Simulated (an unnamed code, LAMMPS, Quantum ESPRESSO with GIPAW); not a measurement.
# Reading the 27Al spectrum of a model aluminosilicate glass

The model is an aluminosilicate glass of 35 atoms, Si4Al6Ca4O21, relaxed by DFT. Its 27Al parameters were calculated by GIPAW (PBE, shifts against aqueous Al3+), field gradients by PAW.

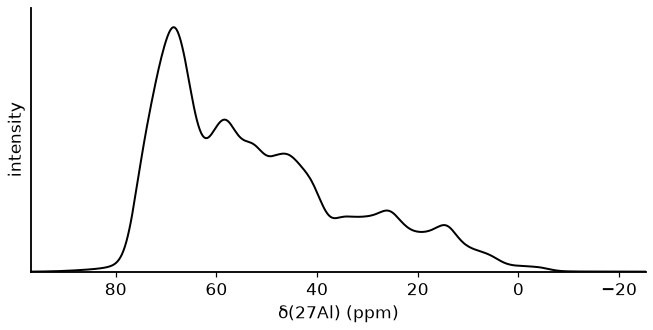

Simulated spectrum: 27Al fast MAS, 20 T (222.1 MHz), central transition to second order, lines broadened by 4 ppm; rigid lattice, with dipolar and J couplings and satellite transitions left out. Well-separated maxima, weaker and overlapping ones left out (ppm: height): 68.6: 1.00, 58.3: 0.62.

| line | δ_iso (ppm) | span on the shift scale (ppm) | \|C_Q\| (MHz) | η_Q |
| --- | --- | --- | --- | --- |
| 1 | 77.9 | 91.3 | 12.04 | 0.77 |
| 2 | 76.8 | 57.8 | 7.01 | 0.61 |
| 3 | 75.6 | 57.2 | 7.46 | 0.73 |
| 4 | 68.7 | 88.0 | 11.56 | 0.89 |
| 5 | 65.4 | 97.3 | 11.52 | 0.14 |
| 6 | 38.4 | 44.3 | 11.88 | 0.45 |

Q: Sort the Al atoms by their surroundings.

In the model: Al[4]: lines 1, 2, 3, 4, 5; Al[5]: line 6. The classes stand apart in shift or in quadrupolar coupling.

| atom | surroundings | further | mean bond (Å) | bridge angle (°) | δ_iso (ppm) |
| --- | --- | --- | --- | --- | --- |
| Al10 | Al[4] | next 3 Al, 1 Si (an anion bridges three) | 1.795 | 122 | 77.9 |
| Al5 | Al[4] | next 3 Al, 1 Si | 1.793 | 129 | 76.8 |
| Al6 | Al[4] | next 1 Al, 3 Si | 1.749 | 133 | 75.6 |
| Al8 | Al[4] | next 2 Al, 2 Si (an anion bridges three) (a shared edge) | 1.770 | 127 | 68.7 |
| Al7 | Al[4] | next 1 Al, 3 Si (an anion bridges three) | 1.805 | 136 | 65.4 |
| Al9 | Al[5] | next 2 Al, 3 Si (an anion bridges three) (a shared edge) | 1.906 | 125 | 38.4 |

Higher coordination shields Al: the mean shift drops by 35 ppm for each further neighbour, judged on single atoms in some classes. A cell this small, quenched at 100 K/ps, samples local units but gives no reliable shares of them. Strain and the lack of motion tend to raise the couplings of tetrahedral and modifier sites above measured ones. Non-bridging oxygen on aluminium is rare in real glasses unless modifiers are in large excess, and a fast quench makes more of it. In tests on four oxide crystals this set-up gave field gradients 4 to 9 % above those of a second PAW code at oxygen, and 6 % below at Al in corundum. The k mesh (2×2×2, shifted) is coarse and was not converged for this cell. The reference line of 27Al has a scatter of 4.0 ppm.

Wall times in the study that this comes from, which may hold more runs than are used here (PBE, Ca4Al6Si4O21, 35 atoms, k-mesh 2×2×2), on shared hosts:

| program | run | cutoff | hardware | wall time |
| --- | --- | --- | --- | --- |
| unnamed code | SCF and fields at the nuclei | 420 eV | 4 threads of Arm Neoverse V1 | 22 s |

Each time is that of one step. Some steps read the files of earlier runs, which need not all be listed here.

[Hosts, paths, dates, database ids (printed as entryN), source tags and the programs' standing remarks are cut or masked in the printed files.]

[Where a shifted k mesh is named, it is that of the shielding runs; field gradients and relaxations by the unnamed code can have run on the unshifted mesh.]

[This study's Quantum ESPRESSO runs used a patched development version (8.0dev).]
